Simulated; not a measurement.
**Molecular dynamics of TiNH$_{4}$OF$_{3}$ (part 1 of 3)**

The run: molecular dynamics of TiNH$_{4}$OF$_{3}$. Method and program: RKS B3LYP-D4/def2-SVP.

It belongs to a series of runs on one base structure; here: dynamics from the highest image of the converged band. Figures and captions count atoms from 1; the log counts them from 0 in places.

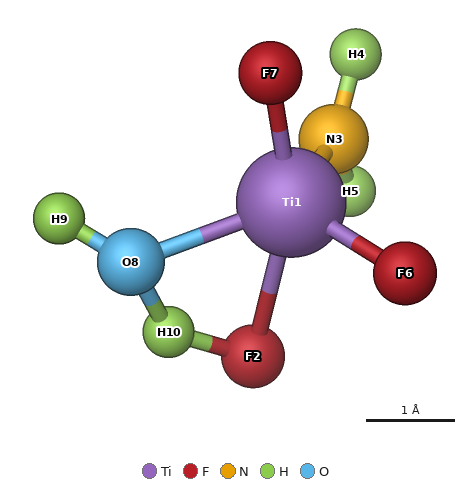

The structure as given in the input (ball-and-stick view, seen at a tilt; atoms are numbered from 1 in the order of the input). Sticks mark near contacts. Bond lengths as drawn: F–H 1.12 Å, F–Ti 1.74 to 2.14 Å, H–N 1.02 Å, H–O 0.96 to 1.24 Å, N–Ti 1.85 Å and O–Ti 1.97 Å.

The input:
```yaml
crystal:
  periodic: [false, false, false]
  atoms:
    - { symbol: Ti, position_ang: [-0.343332, 0.222345, -0.408774] }
    - { symbol: F, position_ang: [-0.100647, 0.928986, 1.592838] }
    - { symbol: "N", position_ang: [1.420103, -0.310246, -0.273611] }
    - { symbol: H, position_ang: [1.926634, -0.858879, -0.965481] }
    - { symbol: H, position_ang: [2.025773, 0.062047, 0.455769] }
    - { symbol: F, position_ang: [-0.550971, 1.859681, -0.997693] }
    - { symbol: F, position_ang: [-0.813856, -0.797836, -1.742635] }
    - { symbol: O, position_ang: [-1.641894, -0.497971, 0.893011] }
    - { symbol: H, position_ang: [-1.901626, -1.418525, 1.020606] }
    - { symbol: H, position_ang: [-0.932982, 0.180696, 1.651269] }
basis:
  gaussian: { orbitals: def2-SVP }
hamiltonian:
  xc: b3lyp
  dispersion: d4
md:
  timestep: 0.5
  n_steps: 171
  ensemble: nve
  temperature: 300.0
  initial_velocities: maxwell_boltzmann
  seed: 10821
```

Command:
```bash
dft run input.yaml --threads 4 --pin off --max-ram 5120MiB --backend cpu --events-out ev --progress --plain --runs-dir out
```

The program's output:
```
Engine: dft, x86_64-unknown-linux-gnu
Functional definition: B3LYP
  parameter a0 = 0.2
  parameter ax = 0.72
  parameter ac = 0.81
  exchange = (1 - a0 - ax)*slater_x + ax*b88_x + a0*exact_x
  correlation = (1 - ac)*vwn_rpa_c + ac*lyp_c
1340 factors; integrals over basis functions are off by at most 4.0e-4 eV
mean field evaluation 1: about -34845.4270 eV, gradient 9.7e1 eV
mean field evaluation 2: about -34488.4417 eV, gradient 4.3e2 eV
mean field evaluation 4: about -34861.6510 eV, gradient 2.5e1 eV
mean field evaluation 8: about -34862.9213 eV, gradient 1.6e-1 eV
mean field evaluation 16: about -34862.9633 eV, gradient 4.4e-4 eV
mean field -34862.96331087 eV, -1281.1902707092 hartree, gradient 7.1e-5 eV, S^2 0.000000; 0 other end points of the search recorded, 0 dependent functions left out
the calculation of the forces begins
reference -34862.96367804 eV, -1281.1902842026 hartree; 34, 34 occupied and 87, 87 virtual orbitals, 1340 factors
md step     0: t =     0.00 fs  T =   300.0 K  F+E_penalty+E_count = -34863.27794324 eV  E_kin = 0.310224 eV  conserved = -34862.96771924 eV  (33 SCF iters)
these checks for a lower state are left out or cut short: starts, cluster_reference, orbital_swaps, neighbouring_geometries, increment
1340 factors; integrals over basis functions are off by at most 4.1e-4 eV
mean field -34862.95571748 eV, -1281.1899916573 hartree, gradient 2.1e-5 eV, S^2 0.000000; 0 other end points of the search recorded, 0 dependent functions left out
the calculation of the forces begins
reference -34862.95608472 eV, -1281.1900051531 hartree; 34, 34 occupied and 87, 87 virtual orbitals, 1340 factors
md step     1: t =     0.50 fs  T =   292.9 K  F+E_penalty+E_count = -34863.27038151 eV  E_kin = 0.302849 eV  conserved = -34862.96753277 eV  (38 SCF iters, 3 dispersion substeps)
[... from here on the SCF iterations and repeated set-up lines of each step are left out, up to the last step ...]
md step     2: t =     1.00 fs  T =   274.3 K  F+E_penalty+E_count = -34863.25068620 eV  E_kin = 0.283667 eV  conserved = -34862.96701876 eV  (37 SCF iters, 3 dispersion substeps)
md step     3: t =     1.50 fs  T =   251.9 K  F+E_penalty+E_count = -34863.22688462 eV  E_kin = 0.260466 eV  conserved = -34862.96641854 eV  (37 SCF iters, 3 dispersion substeps)
md step     4: t =     2.00 fs  T =   234.3 K  F+E_penalty+E_count = -34863.20830898 eV  E_kin = 0.242286 eV  conserved = -34862.96602339 eV  (37 SCF iters, 3 dispersion substeps)
md step     5: t =     2.50 fs  T =   227.3 K  F+E_penalty+E_count = -34863.20111527 eV  E_kin = 0.235091 eV  conserved = -34862.96602475 eV  (37 SCF iters, 3 dispersion substeps)
md step     6: t =     3.00 fs  T =   231.1 K  F+E_penalty+E_count = -34863.20536261 eV  E_kin = 0.238960 eV  conserved = -34862.96640305 eV  (37 SCF iters, 3 dispersion substeps)
md step     7: t =     3.50 fs  T =   240.1 K  F+E_penalty+E_count = -34863.21527338 eV  E_kin = 0.248322 eV  conserved = -34862.96695119 eV  (37 SCF iters, 3 dispersion substeps)
md step     8: t =     4.00 fs  T =   246.6 K  F+E_penalty+E_count = -34863.22237250 eV  E_kin = 0.254972 eV  conserved = -34862.96740081 eV  (37 SCF iters, 3 dispersion substeps)
md step     9: t =     4.50 fs  T =   243.8 K  F+E_penalty+E_count = -34863.21963647 eV  E_kin = 0.252086 eV  conserved = -34862.96755067 eV  (37 SCF iters, 3 dispersion substeps)
md step    10: t =     5.00 fs  T =   229.5 K  F+E_penalty+E_count = -34863.20467721 eV  E_kin = 0.237345 eV  conserved = -34862.96733223 eV  (37 SCF iters, 3 dispersion substeps)
md step    11: t =     5.50 fs  T =   207.0 K  F+E_penalty+E_count = -34863.18084405 eV  E_kin = 0.214014 eV  conserved = -34862.96682973 eV  (38 SCF iters, 3 dispersion substeps)
md step    12: t =     6.00 fs  T =   183.4 K  F+E_penalty+E_count = -34863.15589038 eV  E_kin = 0.189626 eV  conserved = -34862.96626477 eV  (38 SCF iters, 3 dispersion substeps)
md step    13: t =     6.50 fs  T =   166.9 K  F+E_penalty+E_count = -34863.13851519 eV  E_kin = 0.172603 eV  conserved = -34862.96591202 eV  (37 SCF iters, 3 dispersion substeps)
md step    14: t =     7.00 fs  T =   162.7 K  F+E_penalty+E_count = -34863.13415121 eV  E_kin = 0.168203 eV  conserved = -34862.96594773 eV  (37 SCF iters, 3 dispersion substeps)
md step    15: t =     7.50 fs  T =   170.1 K  F+E_penalty+E_count = -34863.14228148 eV  E_kin = 0.175943 eV  conserved = -34862.96633805 eV  (36 SCF iters, 3 dispersion substeps)
md step    16: t =     8.00 fs  T =   183.8 K  F+E_penalty+E_count = -34863.15691414 eV  E_kin = 0.190038 eV  conserved = -34862.96687606 eV  (37 SCF iters, 3 dispersion substeps)
md step    17: t =     8.50 fs  T =   195.7 K  F+E_penalty+E_count = -34863.16969900 eV  E_kin = 0.202375 eV  conserved = -34862.96732393 eV  (33 SCF iters, 3 dispersion substeps)
md step    18: t =     9.00 fs  T =   199.3 K  F+E_penalty+E_count = -34863.17362407 eV  E_kin = 0.206102 eV  conserved = -34862.96752215 eV  (37 SCF iters, 3 dispersion substeps)
md step    19: t =     9.50 fs  T =   191.7 K  F+E_penalty+E_count = -34863.16559589 eV  E_kin = 0.198183 eV  conserved = -34862.96741294 eV  (38 SCF iters, 3 dispersion substeps)
md step    20: t =    10.00 fs  T =   174.4 K  F+E_penalty+E_count = -34863.14740148 eV  E_kin = 0.180369 eV  conserved = -34862.96703204 eV  (37 SCF iters, 3 dispersion substeps)
md step    21: t =    10.50 fs  T =   153.4 K  F+E_penalty+E_count = -34863.12509788 eV  E_kin = 0.158585 eV  conserved = -34862.96651307 eV  (37 SCF iters, 3 dispersion substeps)
md step    22: t =    11.00 fs  T =   136.1 K  F+E_penalty+E_count = -34863.10681880 eV  E_kin = 0.140742 eV  conserved = -34862.96607634 eV  (37 SCF iters, 3 dispersion substeps)
md step    23: t =    11.50 fs  T =   129.0 K  F+E_penalty+E_count = -34863.09931072 eV  E_kin = 0.133364 eV  conserved = -34862.96594628 eV  (37 SCF iters, 3 dispersion substeps)
md step    24: t =    12.00 fs  T =   133.8 K  F+E_penalty+E_count = -34863.10453235 eV  E_kin = 0.138320 eV  conserved = -34862.96621230 eV  (37 SCF iters, 3 dispersion substeps)
md step    25: t =    12.50 fs  T =   146.6 K  F+E_penalty+E_count = -34863.11834769 eV  E_kin = 0.151597 eV  conserved = -34862.96675114 eV  (37 SCF iters, 3 dispersion substeps)
md step    26: t =    13.00 fs  T =   159.7 K  F+E_penalty+E_count = -34863.13244996 eV  E_kin = 0.165167 eV  conserved = -34862.96728320 eV  (37 SCF iters, 3 dispersion substeps)
md step    27: t =    13.50 fs  T =   165.5 K  F+E_penalty+E_count = -34863.13862873 eV  E_kin = 0.171095 eV  conserved = -34862.96753359 eV  (37 SCF iters, 3 dispersion substeps)
md step    28: t =    14.00 fs  T =   160.1 K  F+E_penalty+E_count = -34863.13298271 eV  E_kin = 0.165601 eV  conserved = -34862.96738161 eV  (37 SCF iters, 3 dispersion substeps)
md step    29: t =    14.50 fs  T =   145.9 K  F+E_penalty+E_count = -34863.11778071 eV  E_kin = 0.150858 eV  conserved = -34862.96692288 eV  (37 SCF iters, 3 dispersion substeps)
md step    30: t =    15.00 fs  T =   129.2 K  F+E_penalty+E_count = -34863.09999694 eV  E_kin = 0.133580 eV  conserved = -34862.96641716 eV  (37 SCF iters, 3 dispersion substeps)
md step    31: t =    15.50 fs  T =   117.2 K  F+E_penalty+E_count = -34863.08736702 eV  E_kin = 0.121238 eV  conserved = -34862.96612893 eV  (37 SCF iters, 3 dispersion substeps)
md step    32: t =    16.00 fs  T =   114.3 K  F+E_penalty+E_count = -34863.08436113 eV  E_kin = 0.118196 eV  conserved = -34862.96616509 eV  (38 SCF iters, 3 dispersion substeps)
md step    33: t =    16.50 fs  T =   120.0 K  F+E_penalty+E_count = -34863.09049281 eV  E_kin = 0.124054 eV  conserved = -34862.96643887 eV  (38 SCF iters, 3 dispersion substeps)
md step    34: t =    17.00 fs  T =   130.3 K  F+E_penalty+E_count = -34863.10152907 eV  E_kin = 0.134752 eV  conserved = -34862.96677730 eV  (37 SCF iters, 3 dispersion substeps)
md step    35: t =    17.50 fs  T =   140.3 K  F+E_penalty+E_count = -34863.11209367 eV  E_kin = 0.145047 eV  conserved = -34862.96704635 eV  (33 SCF iters, 3 dispersion substeps)
md step    36: t =    18.00 fs  T =   145.7 K  F+E_penalty+E_count = -34863.11782827 eV  E_kin = 0.150643 eV  conserved = -34862.96718541 eV  (37 SCF iters, 3 dispersion substeps)
md step    37: t =    18.50 fs  T =   144.4 K  F+E_penalty+E_count = -34863.11648288 eV  E_kin = 0.149309 eV  conserved = -34862.96717366 eV  (37 SCF iters, 3 dispersion substeps)
md step    38: t =    19.00 fs  T =   136.7 K  F+E_penalty+E_count = -34863.10832700 eV  E_kin = 0.141325 eV  conserved = -34862.96700155 eV  (37 SCF iters, 3 dispersion substeps)
md step    39: t =    19.50 fs  T =   125.3 K  F+E_penalty+E_count = -34863.09624393 eV  E_kin = 0.129551 eV  conserved = -34862.96669254 eV  (38 SCF iters, 3 dispersion substeps)
md step    40: t =    20.00 fs  T =   115.0 K  F+E_penalty+E_count = -34863.08522411 eV  E_kin = 0.118878 eV  conserved = -34862.96634632 eV  (38 SCF iters, 3 dispersion substeps)
md step    41: t =    20.50 fs  T =   110.8 K  F+E_penalty+E_count = -34863.08071177 eV  E_kin = 0.114579 eV  conserved = -34862.96613322 eV  (38 SCF iters, 3 dispersion substeps)
md step    42: t =    21.00 fs  T =   115.8 K  F+E_penalty+E_count = -34863.08597907 eV  E_kin = 0.119777 eV  conserved = -34862.96620219 eV  (38 SCF iters, 3 dispersion substeps)
md step    43: t =    21.50 fs  T =   129.0 K  F+E_penalty+E_count = -34863.09994445 eV  E_kin = 0.133392 eV  conserved = -34862.96655282 eV  (38 SCF iters, 3 dispersion substeps)
md step    44: t =    22.00 fs  T =   145.3 K  F+E_penalty+E_count = -34863.11726413 eV  E_kin = 0.150266 eV  conserved = -34862.96699858 eV  (37 SCF iters, 3 dispersion substeps)
md step    45: t =    22.50 fs  T =   158.5 K  F+E_penalty+E_count = -34863.13117144 eV  E_kin = 0.163892 eV  conserved = -34862.96727958 eV  (38 SCF iters, 3 dispersion substeps)
md step    46: t =    23.00 fs  T =   164.5 K  F+E_penalty+E_count = -34863.13736777 eV  E_kin = 0.170121 eV  conserved = -34862.96724637 eV  (37 SCF iters, 3 dispersion substeps)
md step    47: t =    23.50 fs  T =   163.7 K  F+E_penalty+E_count = -34863.13625918 eV  E_kin = 0.169295 eV  conserved = -34862.96696429 eV  (38 SCF iters, 3 dispersion substeps)
md step    48: t =    24.00 fs  T =   159.9 K  F+E_penalty+E_count = -34863.13201069 eV  E_kin = 0.165362 eV  conserved = -34862.96664914 eV  (38 SCF iters, 3 dispersion substeps)
md step    49: t =    24.50 fs  T =   157.5 K  F+E_penalty+E_count = -34863.12936931 eV  E_kin = 0.162882 eV  conserved = -34862.96648689 eV  (37 SCF iters, 3 dispersion substeps)
md step    50: t =    25.00 fs  T =   158.9 K  F+E_penalty+E_count = -34863.13087125 eV  E_kin = 0.164364 eV  conserved = -34862.96650679 eV  (37 SCF iters, 3 dispersion substeps)
md step    51: t =    25.50 fs  T =   164.1 K  F+E_penalty+E_count = -34863.13630653 eV  E_kin = 0.169693 eV  conserved = -34862.96661317 eV  (38 SCF iters, 3 dispersion substeps)
md step    52: t =    26.00 fs  T =   171.5 K  F+E_penalty+E_count = -34863.14404688 eV  E_kin = 0.177338 eV  conserved = -34862.96670902 eV  (36 SCF iters, 3 dispersion substeps)
md step    53: t =    26.50 fs  T =   179.6 K  F+E_penalty+E_count = -34863.15250013 eV  E_kin = 0.185732 eV  conserved = -34862.96676859 eV  (33 SCF iters, 3 dispersion substeps)
md step    54: t =    27.00 fs  T =   187.4 K  F+E_penalty+E_count = -34863.16058613 eV  E_kin = 0.193768 eV  conserved = -34862.96681802 eV  (37 SCF iters, 3 dispersion substeps)
md step    55: t =    27.50 fs  T =   194.0 K  F+E_penalty+E_count = -34863.16745274 eV  E_kin = 0.200579 eV  conserved = -34862.96687395 eV  (37 SCF iters, 3 dispersion substeps)
md step    56: t =    28.00 fs  T =   198.6 K  F+E_penalty+E_count = -34863.17227084 eV  E_kin = 0.205360 eV  conserved = -34862.96691118 eV  (37 SCF iters, 3 dispersion substeps)
md step    57: t =    28.50 fs  T =   200.9 K  F+E_penalty+E_count = -34863.17459881 eV  E_kin = 0.207719 eV  conserved = -34862.96687964 eV  (37 SCF iters, 3 dispersion substeps)
md step    58: t =    29.00 fs  T =   201.4 K  F+E_penalty+E_count = -34863.17507085 eV  E_kin = 0.208312 eV  conserved = -34862.96675851 eV  (37 SCF iters, 3 dispersion substeps)
md step    59: t =    29.50 fs  T =   202.1 K  F+E_penalty+E_count = -34863.17562492 eV  E_kin = 0.209022 eV  conserved = -34862.96660250 eV  (37 SCF iters, 3 dispersion substeps)
md step    60: t =    30.00 fs  T =   205.1 K  F+E_penalty+E_count = -34863.17863683 eV  E_kin = 0.212113 eV  conserved = -34862.96652396 eV  (37 SCF iters, 3 dispersion substeps)
md step    61: t =    30.50 fs  T =   211.5 K  F+E_penalty+E_count = -34863.18527303 eV  E_kin = 0.218671 eV  conserved = -34862.96660165 eV  (37 SCF iters, 3 dispersion substeps)
md step    62: t =    31.00 fs  T =   220.1 K  F+E_penalty+E_count = -34863.19439133 eV  E_kin = 0.227598 eV  conserved = -34862.96679365 eV  (37 SCF iters, 3 dispersion substeps)
md step    63: t =    31.50 fs  T =   228.4 K  F+E_penalty+E_count = -34863.20317917 eV  E_kin = 0.236217 eV  conserved = -34862.96696247 eV  (37 SCF iters, 3 dispersion substeps)
md step    64: t =    32.00 fs  T =   234.2 K  F+E_penalty+E_count = -34863.20913937 eV  E_kin = 0.242136 eV  conserved = -34862.96700307 eV  (35 SCF iters, 3 dispersion substeps)
md step    65: t =    32.50 fs  T =   236.6 K  F+E_penalty+E_count = -34863.21160787 eV  E_kin = 0.244672 eV  conserved = -34862.96693623 eV  (37 SCF iters, 3 dispersion substeps)
md step    66: t =    33.00 fs  T =   236.6 K  F+E_penalty+E_count = -34863.21149567 eV  E_kin = 0.244635 eV  conserved = -34862.96686055 eV  (37 SCF iters, 3 dispersion substeps)
md step    67: t =    33.50 fs  T =   235.1 K  F+E_penalty+E_count = -34863.20992667 eV  E_kin = 0.243099 eV  conserved = -34862.96682807 eV  (37 SCF iters, 3 dispersion substeps)
md step    68: t =    34.00 fs  T =   232.8 K  F+E_penalty+E_count = -34863.20748549 eV  E_kin = 0.240683 eV  conserved = -34862.96680254 eV  (37 SCF iters, 3 dispersion substeps)
md step    69: t =    34.50 fs  T =   230.1 K  F+E_penalty+E_count = -34863.20468573 eV  E_kin = 0.237955 eV  conserved = -34862.96673078 eV  (37 SCF iters, 3 dispersion substeps)
md step    70: t =    35.00 fs  T =   228.3 K  F+E_penalty+E_count = -34863.20269828 eV  E_kin = 0.236081 eV  conserved = -34862.96661769 eV  (37 SCF iters, 3 dispersion substeps)
md step    71: t =    35.50 fs  T =   228.9 K  F+E_penalty+E_count = -34863.20326794 eV  E_kin = 0.236742 eV  conserved = -34862.96652583 eV  (32 SCF iters, 3 dispersion substeps)
md step    72: t =    36.00 fs  T =   233.3 K  F+E_penalty+E_count = -34863.20778383 eV  E_kin = 0.241260 eV  conserved = -34862.96652368 eV  (37 SCF iters, 3 dispersion substeps)
md step    73: t =    36.50 fs  T =   241.4 K  F+E_penalty+E_count = -34863.21624567 eV  E_kin = 0.249607 eV  conserved = -34862.96663830 eV  (37 SCF iters, 3 dispersion substeps)
md step    74: t =    37.00 fs  T =   251.5 K  F+E_penalty+E_count = -34863.22685732 eV  E_kin = 0.260022 eV  conserved = -34862.96683547 eV  (37 SCF iters, 3 dispersion substeps)
md step    75: t =    37.50 fs  T =   260.6 K  F+E_penalty+E_count = -34863.23655625 eV  E_kin = 0.269525 eV  conserved = -34862.96703132 eV  (37 SCF iters, 3 dispersion substeps)
md step    76: t =    38.00 fs  T =   266.1 K  F+E_penalty+E_count = -34863.24231015 eV  E_kin = 0.275182 eV  conserved = -34862.96712841 eV  (37 SCF iters, 3 dispersion substeps)
```

Cost: a run of the B3LYP-D4/def2-SVP dynamics calculation behind this (10 atoms in its input) took 5.9 min of wall time on 4 threads of Intel Xeon Platinum 8259CL (Skylake/Cascade Lake), with a peak memory of 0.36 GiB. The host was shared, and the program was a development build.
